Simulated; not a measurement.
System: ThS.

Input file:

```
crystal:
  lattice:
    - [-0.1978987732, 2.8271253316, 2.8271253316]
    - [2.8271253316, -0.1978987732, 2.8271253316]
    - [2.6292265584, 2.6292265584, 0.0]
  atoms:
    - { symbol: Th, position: [0.5, 0.5, 0.5] }
    - { symbol: S, position: [0.0, 0.0, 0.0] }
basis:
  ecutwfc: 420
kpoints:
  mp_grid: { grid: [14, 14, 14] }
hamiltonian:
  xc: pbesol
scf:
  occupations: { method: gaussian, width: 0.15 }
output:
  forces: true
  stress: true
  eigenvalues: true
  write_density: true
  write_potential: true
  elf: true
  volumetric_format: npy
```

Command:

```sh
dft run input.yaml --threads 2 --pin off --max-ram 5120MiB --backend cpu --events-out ev --progress --plain --runs-dir out
```

Below, planes, directions and counts refer to the conventional cell (a = 3.72 Å, b = 4.28 Å, c = 5.65 Å, α = 90.00°, β = 90.00°, γ = 90.00°).

Space group Immm; a generated structure, not necessarily the stable one; built by placing these elements on a known structure type; changed on purpose from its base cell (engineering shear strain xy -0.1400, normal strain along z +0.0000).

Computed with DFT PBEsol, scalar-relativistic, plane waves, PAW.

> Predict the valence pseudo-density and electron localisation function between the atoms.

Th–S (2.83 Å): the density is about 0.32 e/Å³ at the midpoint; the ELF peaks at about 0.85 in the valence shell of S, 0.8 Å from its nucleus, and drops to about 0.20 between the two atoms; no localised pair shows between them.

> Metal or insulator at this level of theory?

It is metallic or semimetallic at this level of theory: no gap opens.

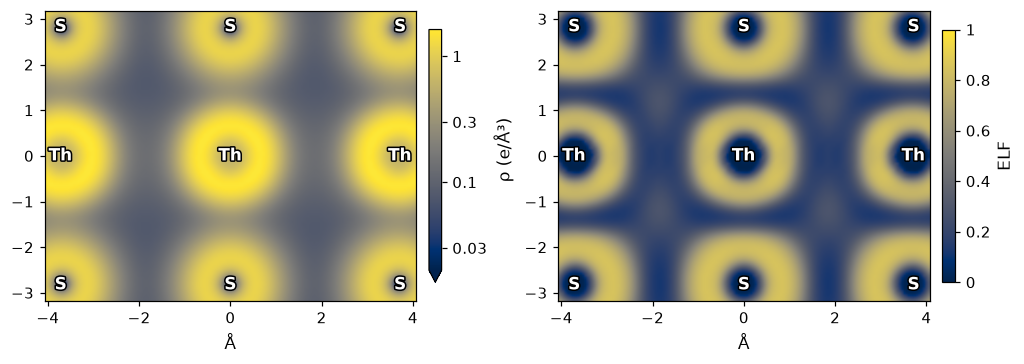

Computed valence pseudo-density and electron localisation function on the (010) plane of the conventional cell, in this order. 

In a PAW calculation such maps are meaningful between the atoms, not at the nuclei.

A run of the PBEsol single point behind this (2 atoms in its input) took 9 s of wall time on 2 threads of Arm Neoverse V2, with a peak memory of 0.51 GiB. The host was shared, and the program was a development build.
